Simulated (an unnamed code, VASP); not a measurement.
## BN (hBN, 1 layer): VASP beside the unnamed code

Aim: how closely do two programs agree when they are given the same cell, functional and k mesh? The structure shown is the end of the unnamed-code relaxation below.

Main program and level: unnamed code; plane waves, with VASP 6.6.1 beside it; single point at PBE.

### 1. Starting point

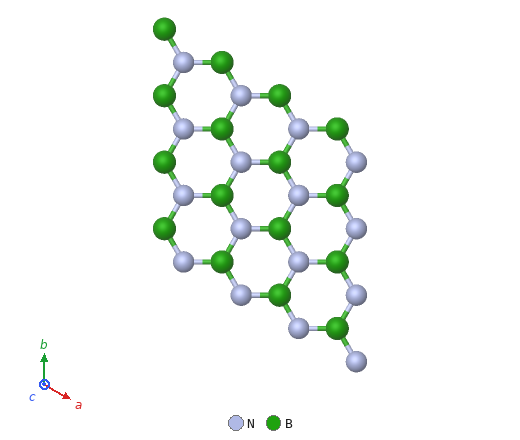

Start, viewed from above; nitrogen light blue, boron green. 4×4×1 cells are drawn.

The cell holds 2 atoms: 1 N and 1 B. Its edges and angles: a = 2.512 Å, b = 2.512 Å, c = 16.000 Å, α = 90.0°, β = 90.0°, γ = 120.0°. Vacuum lies along c.

Structure file:

```cif
data_structure
_symmetry_space_group_name_H-M 'P 1'
_symmetry_Int_Tables_number 1
_cell_length_a 2.5120
_cell_length_b 2.5120
_cell_length_c 16.0000
_cell_angle_alpha 90.000
_cell_angle_beta 90.000
_cell_angle_gamma 120.000
_cell_volume 87.44
loop_
_atom_site_label
_atom_site_type_symbol
_atom_site_fract_x
_atom_site_fract_y
_atom_site_fract_z
_atom_site_occupancy
N1 N 0.66667 0.33333 0.50000 1
B2 B 0.33333 0.66667 0.50000 1
```

### 2. The unnamed code: relaxation, PBE

The unnamed code runs on its default PAW (the set named soft_2) files.

This run makes the geometry at which the two programs are then compared.

Contents of input.yaml:

```yaml
crystal:
  lattice:
    - [2.512, 0.0, 0.0]
    - [-1.256, 2.1754558143, 0.0]
    - [0.0, 0.0, 16.0]
  atoms:
    - { symbol: "N", position: [0.6666666667, 0.3333333333, 0.5] }
    - { symbol: B, position: [0.3333333333, 0.6666666667, 0.5] }
kpoints:
  mp_grid: { grid: [12, 12, 1] }
hamiltonian:
  xc: pbe
scf:
  occupations: { method: fermi_dirac, width: 0.05 }
  convergence: { dr2_threshold: 1.0e-08 }
efield:
  axis: 3
  dipole_correction: true
  ramp_position: 0.97
  ramp_width: 0.04
relax:
  f_tol: 0.01
  cell: { fix: [c, alpha, beta] }
output:
  write_potential: true
  write_density: true
  volumetric_format: npy
```

Launch:

```console
> dft run input.yaml --threads 2 --pin off --max-ram 4096MiB --backend cpu --events-out ev --progress --plain --runs-dir out
```

Numbers of over 12 decimals in the logs are rounded to 6 here.

The program printed:

```text
Warning: relax.cell: scf.convergence.dr2_threshold = 1e-8 eV is looser than the 2e-10 eV advised for a relaxation that steers and ends on the stress (1e-10 eV for each atom of the cell: 2). What an SCF threshold leaves in a stress goes as its square root, and in the free energy as the threshold itself, and one threshold admits the most on a small cell: [figures from the program's tests cut] Set scf.convergence.dr2_threshold to 2e-10 eV or tighter. The threshold is an SCF's pass mark: one that does not reach it within its budget of iterations ends unconverged, or closes short of it on a stop that the run arms, and scf.convergence.dr2_threshold's page says what that costs each kind of run
Engine: dft, aarch64-unknown-linux-gnu
Pseudopotentials: kind: paw
Pseudopotential: N, paw, valence charge 5, recommended cutoff 420 eV (normal), N.paw
Pseudopotential: B, paw, valence charge 3, recommended cutoff 420 eV (normal), B.paw
Functional definition: PBE
  parameter kappa = 0.804
  parameter beta = 0.066725
  exchange = pbe_x(kappa = kappa, mu = beta*pi^2/3)
  correlation = pbe_c(beta = beta)
Crystal: 2 atoms, lattice volume = 87.436 Å³
Basis set: ecut = 420 eV, 1727 PW (Γ), exchange–correlation on 36×36×216 points (8 copies of the dense FFT grid, shifted against one another)
Bands: 8, of which v1, the nominal top of the filled ones, is band 4 counted from 1 (3 counted from 0)
Symmetry: 6 space group operations
k-points: 19 of 144 (time reversal used)
Non-local potential: N, projectors of the file, l = 0: 2, l = 1: 2, l = 2: 1
Non-local potential: B, projectors of the file, l = 0: 2, l = 1: 2, l = 2: 1
PAW form: soft (Blöchl's): semilocal exchange-correlation on the pseudo side does not see the compensation charge
PAW one-centre angular grid: N, 110 points (default); XC on 64 Gauss nodes
PAW one-centre angular grid: B, 110 points (default); XC on 64 Gauss nodes
Initial density: superposition of atomic densities (neutral atoms: chi_scale 0, normalization atom), corrected by the library's trained network
Initial wavefunctions: pseudopotential atomic-orbital guess
Functional: x = pbe(κ = 0.804, μ = 0.219515), c = pbe(β = 0.066725)
SCF iter   1: F=—  HF=-542.426005 eV  |F-HF|=—  |Δ(HF+E_count)|=         —  Δρ=2.03e-3  dr2=1.57e-3  ethr=1.77e-3  p=-0.000 e·Å  D=-9.53e-4 V/Å  ΔV_dip=0.02 eV  dr2_dipole=4.24e-7  V_vac-E_F(+/−)=3.31/3.29 eV  ⟨swp⟩=5.7  Hψ=1200  notcnv=0
efield: sawtooth ramp at fractional position 0.9700 (set: `efield.ramp_position`, or a place that a band, a saddle search or an elastic batch's reference lends), width 0.0400; the density the first Hamiltonian is built on has a dipole p = -0.000 e·Å; the dipole correction subtracts the counter field D = -9.53e-4 V/Å, which shifts the + side's vacuum level by +0.02 eV against the − side's; the planar-averaged density in the ramp window peaks in size at 9.8e-5 e/Å³
preconditioner: auto → none  [insulator: Δε(μ)=4.562 eV  Ē_g=15.872 eV  σ=0.050 eV  W_gap=1.00  n_scr=8 (ndim 8)  ℏωp=11.2 eV  f_vac=0.747  D(μ)=0.00/eV (n_scr^D=0)  ε∞_Penn≈1.5]
SCF iter   2: F=—  HF=-542.427197 eV  |F-HF|=—  |Δ(HF+E_count)|=   1.19e-3  Δρ=9.38e-4  dr2=3.50e-4  ethr=1.97e-5  p=-0.000 e·Å  D=-2.91e-4 V/Å  ΔV_dip=0.00 eV  dr2_dipole=2.23e-9  V_vac-E_F(+/−)=3.42/3.41 eV  ⟨swp⟩=2.5  Hψ=431  notcnv=0
SCF iter   3: F=—  HF=-542.427412 eV  |F-HF|=—  |Δ(HF+E_count)|=   2.15e-4  Δρ=4.15e-4  dr2=7.30e-5  ethr=4.37e-6  p=-0.000 e·Å  D=-2.40e-4 V/Å  ΔV_dip=0.00 eV  dr2_dipole=4.62e-8  V_vac-E_F(+/−)=3.46/3.46 eV  ⟨swp⟩=2.2  Hψ=270  notcnv=0
SCF iter   4: F=—  HF=-542.427438 eV  |F-HF|=—  |Δ(HF+E_count)|=   2.62e-5  Δρ=3.48e-5  dr2=8.37e-7  ethr=9.12e-7  p=0.000 e·Å  D=3.85e-5 V/Å  ΔV_dip=-0.00 eV  dr2_dipole=3.15e-9  V_vac-E_F(+/−)=3.50/3.50 eV  ⟨swp⟩=2.7  Hψ=284  notcnv=0
SCF iter   5: F=—  HF=-542.427439 eV  |F-HF|=—  |Δ(HF+E_count)|=   6.90e-7  Δρ=1.11e-5  dr2=1.69e-7  ethr=1.05e-8  p=-0.000 e·Å  D=-9.08e-5 V/Å  ΔV_dip=0.00 eV  dr2_dipole=1.82e-8  V_vac-E_F(+/−)=3.50/3.50 eV  ⟨swp⟩=2.1  Hψ=228  notcnv=0
SCF iter   6: F=—  HF=-542.427439 eV  |F-HF|=—  |Δ(HF+E_count)|=   1.69e-7  Δρ=3.90e-6  dr2=3.71e-8  ethr=2.12e-9  p=0.000 e·Å  D=4.91e-5 V/Å  ΔV_dip=-0.00 eV  dr2_dipole=5.41e-9  V_vac-E_F(+/−)=3.50/3.50 eV  ⟨swp⟩=2.2  Hψ=212  notcnv=0
SCF iter   7: F=-542.427439 eV  HF=-542.427439 eV  |F-HF|=1.77e-8  |Δ(HF+E_count)|=   8.42e-8  Δρ=1.36e-6  dr2=1.01e-9  ethr=1.25e-10  p=0.000 e·Å  D=1.52e-6 V/Å  ΔV_dip=-0.00 eV  dr2_dipole=1.41e-12  V_vac-E_F(+/−)=3.50/3.50 eV  ⟨swp⟩=9.1  Hψ=762  notcnv=0
SCF 1 converged in 7 iterations: F = -542.427439 eV  dr2 = 1.01e-9
  greatest PAW one-centre occupation: 0.796 electrons in one spin orbital (limit 2), on the N atom at site 0 (counted from 0), in its partial waves of l = 0
relax step   1: F+E_penalty+E_count = -542.42743917 eV  Δ(F+E_penalty+E_count) = +0.000e0 eV  max|allowed force component| = 4.219e-6 eV/Å  Δτ_max = 0.0000 Å  P = +0.001 GPa  Ω = 87.436 Å³  fix = [c, alpha, beta]  reactions: c -0.006 GPa  (7 SCF iters, accepted)
Initial density: handed on by an earlier stage of this run
Initial wavefunctions: pseudopotential atomic-orbital guess (no wavefunctions were taken with the density)
iter 1 solved again at ethr=1.20e-7 eV; its pass at ethr=3.10e-3 eV (dr2=9.57e-6 eV) is discarded
SCF iter   1: F=—  HF=-542.427462 eV  |F-HF|=—  |Δ(HF+E_count)|=         —  Δρ=1.43e-6  dr2=1.04e-9  ethr=1.20e-7  p=0.000 e·Å  D=1.52e-6 V/Å  ΔV_dip=-0.00 eV  dr2_dipole=1.23e-12  V_vac-E_F(+/−)=3.50/3.50 eV  ⟨swp⟩=3.2  Hψ=1706  notcnv=0
efield: sawtooth ramp at fractional position 0.9700 (set: `efield.ramp_position`, or a place that a band, a saddle search or an elastic batch's reference lends), width 0.0400; the density the first Hamiltonian is built on has a dipole p = 0.000 e·Å; the dipole correction subtracts the counter field D = 1.52e-6 V/Å, which shifts the + side's vacuum level by -0.00 eV against the − side's; the planar-averaged density in the ramp window peaks in size at 3.1e-7 e/Å³
eigensolver tolerance schedule: the retry pair's looser diagonalisation over-reported the residual by 9161.59 of it (diagonalisation noise at 0.55 of the residual, at the tolerance the schedule requests for it); recorded, not acted on — ethr = c·dr2/N_el stays at c = 1.0e-1
preconditioner: auto → none  [insulator: Δε(μ)=4.665 eV  Ē_g=15.960 eV  σ=0.050 eV  W_gap=1.00  n_scr=8 (ndim 8)  ℏωp=11.2 eV  f_vac=0.751  D(μ)=0.00/eV (n_scr^D=0)  ε∞_Penn≈1.5]
iter 2 met the thresholds in force, and the SCF goes on: an eigenvalue changes by 6.97 meV, over its tolerance of 3.16 meV (output.eigenvalues, Limitations)
SCF iter   2: F=-542.427439 eV  HF=-542.427439 eV  |F-HF|=2.85e-9  |Δ(HF+E_count)|=   2.29e-5  Δρ=8.85e-7  dr2=3.30e-10  ethr=1.31e-11  p=0.000 e·Å  D=3.89e-7 V/Å  ΔV_dip=-0.00 eV  dr2_dipole=3.81e-13  V_vac-E_F(+/−)=3.50/3.50 eV  ⟨swp⟩=12.4  Hψ=1207  notcnv=0
SCF iter   3: F=-542.427439 eV  HF=-542.427439 eV  |F-HF|=5.49e-10  |Δ(HF+E_count)|=   2.39e-9  Δρ=3.50e-7  dr2=6.49e-11  ethr=4.13e-12  p=0.000 e·Å  D=1.06e-6 V/Å  ΔV_dip=-0.00 eV  dr2_dipole=1.25e-13  V_vac-E_F(+/−)=3.50/3.50 eV  ⟨swp⟩=5.9  Hψ=918  notcnv=0
SCF 2 converged in 3 iterations: F = -542.427439 eV  dr2 = 6.49e-11
relax step   2: F+E_penalty+E_count = -542.42743917 eV  Δ(F+E_penalty+E_count) = -2.495e-10 eV  max|allowed force component| = 1.327e-6 eV/Å  Δτ_max = 0.0000 Å  P = +0.001 GPa  Ω = 87.436 Å³  fix = [c, alpha, beta]  reactions: c -0.006 GPa  stress off target by 4.51e-3 GPa on what of the cell is left free  SCF on the basis re-selected at this cell (its energy is not comparable with the rows above)  (3 SCF iters)
basis re-selected at this cell: Δ(F+E_penalty+E_count) = -2.495e-10 eV, ΔP = +0.000 GPa vs the last step (what re-selecting the basis moved, of the pressure what is left beyond the Pulay correction that the steps carried, after the strain that the cell walked since its last selection, with what the two solves' SCF thresholds leave and, on support functions, any second-order correction that the steps lacked; it is no  [...]
WARN: The output density's exchange-correlation potential varies sharply where the density is thin. Do not read a vacuum level from v_tot or v_xc, or from such a field of the output density. On a cell that repeats whose density bears no net charge and no dipole along the vacuum's axis use v_es (v_loc + v_h of the components); under efield.dipole_correction with no amplitude use v_es + v_field, which holds any externa [...]
SCF converged after 3 iterations
an eigenvalue changed by more than its tolerance at an iteration that met the thresholds in force, so the SCF went on 1 time: the last check found none over its tolerance
Free energy (F): -542.427439 eV
Harris-Foulkes:  -542.427439 eV  (|F-HF|=5.49e-10)
Internal energy: -542.427439 eV  (E = F + TS)
E sigma→0 (E₀):  -542.427439 eV
Fermi energy:    -1.314336 eV
Dipole field:    D = 0.000000 V/Å  (p = 0.000000 e·Å, saw-weighted, corrected)
Work function:   Φ+ = 3.5002 eV   Φ− = 3.5002 eV
Levels:          The Fermi level and band energies are counted from a zero that moves with the ramp; work functions are not
--- Per-component energies (eV) ---
  E_band       = -85.980632
  E_kinetic    = 182.758415
  E_local      = -2517.898885  (includes V_loc(G=0)·N_el)
  E_nonlocal   = 57.707342
  E_hartree    = 1164.164075
  E_xc         = -91.995207
  E_vxc        = -114.101071  (∫ρ·V_xc dr)
  E_paw        = -206.757293  (= ΣΔE_a)
  E_vpaw       = -22.774484  (= ΣTr[D̂ρ^β])
  E_aug_tail   = 0.000100  (compensation charges beyond the density's cutoff)
  E_efield     = 0.000000  (sawtooth field / dipole correction)
  E_vefield    = -0.000000  (∫n·V_field dr)
  E_ewald      = 869.594014
  E_smearing   = -0.000000  (= −TS)
  E_closure    = 0.000000  (closes the sum)
  Σ components = -542.427439   (vs F -542.427439, Δ=0.00e0)
--- Forces (eV/Å), atoms counted from 1 ---
  atom   1  N      0.00000000     0.00000000     0.00000229
  atom   2  B     -0.00000000    -0.00000000    -0.00000037
  max |Σ_I F_I| component: 1.92e-6 eV/Å
--- Stress (GPa, compression-positive) ---
        0.004505       0.000000      -0.000000
        0.000000       0.004505       0.000000
       -0.000000       0.000000      -0.006115
  P = ⅓ Tr σ = 0.0010 GPa (0.010 kbar)
--- Band table (eV; the first three rows and the last of 19) ---
  k-point 0: bands = ["-21.2467", "-8.8349", "-4.9857", "-4.9857", "1.0522", "2.0224", "2.4946", "4.0582"]
  k-point 1: bands = ["-21.1141", "-8.6566", "-5.5428", "-5.2413", "1.2812", "2.2314", "2.7170", "4.2578"]
  k-point 2: bands = ["-20.7238", "-8.1301", "-6.9474", "-5.8649", "1.9412", "2.8459", "3.3777", "4.8205"]
  k-point 18: bands = ["-17.6187", "-11.4940", "-10.7891", "-3.6344", "1.0310", "8.7173", "9.6451", "10.9395"]
--- Relaxed structure (1 steps of the walk, 1 accepted, 1 SCFs on fresh bases) ---
  F+E_penalty+E_count = -542.42743917 eV   max|allowed force component| = 1.327e-6 eV/Å   (the final SCF, on the basis selected at the relaxed cell)
  cell:  # Å, volume = 87.4359 Å³
    - [2.512000, 0.0, 0.0]
    - [-1.256000, 2.175456, 0.0]
    - [0.0, 0.0, 16.0]
  atoms:
    - { symbol: N, position: [0.666667, 0.333333, 0.5] }
    - { symbol: B, position: [0.333333, 0.666667, 0.5] }
```

Wall time 2.5 s (2 threads of Arm Neoverse V1, shared host); peak memory 0.31 GiB.

Reading the cycles: dr2 is the Hartree energy of the density residual (eV), the measure of convergence; HF is the Harris–Foulkes estimate of the energy, which meets the free energy F at convergence.

(Continued in part 2 of 2.)

[Lines on the potential files, build, host, timing and source positions are cut from VASP's logs without a mark.]

[Logs are printed without paths, hosts, clocks, repeated set-up lines and the standing remarks that a program may print on its own settings, such as how far it seeks lower states.]

[Hosts, paths, dates, database ids (printed as entryN), source tags and the programs' standing remarks are cut or masked in the printed files.]
